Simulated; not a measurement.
Redistribution: C3H3F3 + C2H3F3O → C3H4F2 + C2H2F4O

Gas-phase species: C3H3F3 (3,3,3-trifluoropropene) `C=CC(F)(F)F`, singlet; C2H3F3O `FCOC(F)F`, singlet; C3H4F2 `C=CC(F)F`, singlet; C2H2F4O `FCOC(F)(F)F`, singlet. The partners trade F for H; both sit on C, so the bond types are kept.

Shapes, held fixed at every level: PBE0-D4/def2-TZVP. Flexible molecules stand in one conformer, not always the lowest. Programs: an electronic-structure code. Electronic energies: no zero-point or thermal term.

```tsv
level	kind	ΔE (kJ/mol)	less CCSD(T)/CBS estimate
HF/def2-TZVPP	Hartree–Fock	+6.5	-3.3
PBE-D4/def2-TZVPP	GGA	+10.8	+1.0
r2SCAN-D4/def2-TZVPP	meta-GGA	+9.0	-0.8
B3LYP-D4/def2-TZVPP	global hybrid	+10.2	+0.4
PBE0-D4/def2-TZVPP	global hybrid	+8.3	-1.5
B2PLYP/def2-TZVPP	double hybrid	+10.5	+0.7
CCSD(T)/def2-TZVPP	coupled cluster or CI	+9.5	-0.3
CCSD(T)/CBS estimate	coupled cluster or CI	+9.8	0.0
```

The highest level, CCSD(T)/CBS estimate, gives ΔE = +9.8 kJ/mol; the levels span +6.5 to +10.8. The column of differences is taken from that level and isn't an error. No measured value is set beside it here. The CBS estimate extrapolates MP2 from def2-TZVPP and def2-QZVPP and adds CCSD(T) − MP2 in the triple-zeta set, cores frozen.

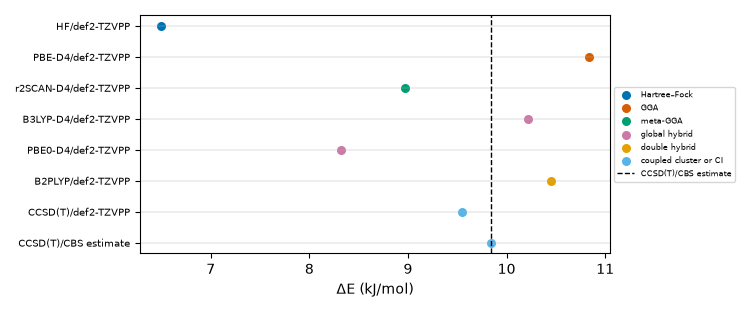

The values of the table, level by level.

Timing: 31 timed runs behind this (inputs of 9 atoms) took 1.8 s to 5 min of wall time each (median 4.1 s), on 2 to 4 threads of Arm Neoverse V1 or Arm Neoverse V2 (where recorded). Some hosts were shared with other jobs. The program was a development build.
